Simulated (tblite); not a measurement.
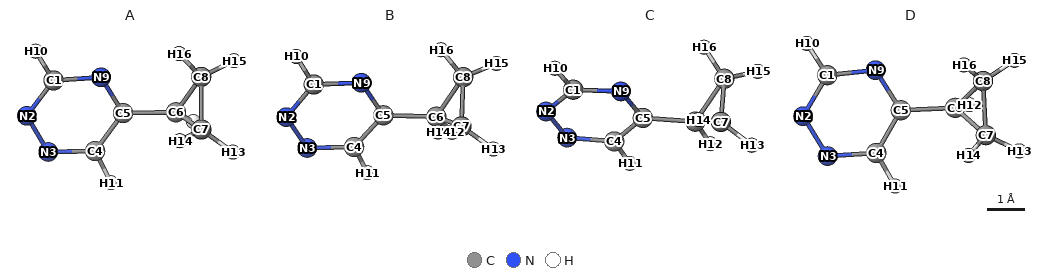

4 geometries from one relaxation of C6H7N3, in shuffled order. The picture is a ball-and-stick view, seen at a tilt.

The calculation used GFN2-xTB geometry optimisation, gas phase in tblite. 

Order the frames from highest to lowest energy.

D, A, B, C. They are steps 0, 41, 51, 100, at +0.348 eV, +0.169 eV, +0.057 eV relative to the last. Over 100 geometry steps the energy falls by 0.348 eV. The largest move after the best rigid fit is that of H11, 1.36 Å. Largest moves by element: H 1.36 Å, N 0.90 Å, C 0.76 Å. Some distances before and after: C5–C6 1.512 → 1.462 Å, N3–C4 1.357 → 1.314 Å, N2–N3 1.341 → 1.307 Å, C1–N2 1.340 → 1.316 Å. Among the angles between lasting bonds that change: C6–C8–H16 119.2° → 116.3°, C6–C7–H14 119.3° → 116.5°, C8–C6–H12 115.5° → 117.9°. Among other motions, torsion angles change about C5–C6 by about 80°. The run took 0.6 s on 1 thread of Arm Neoverse V1 (shared host).
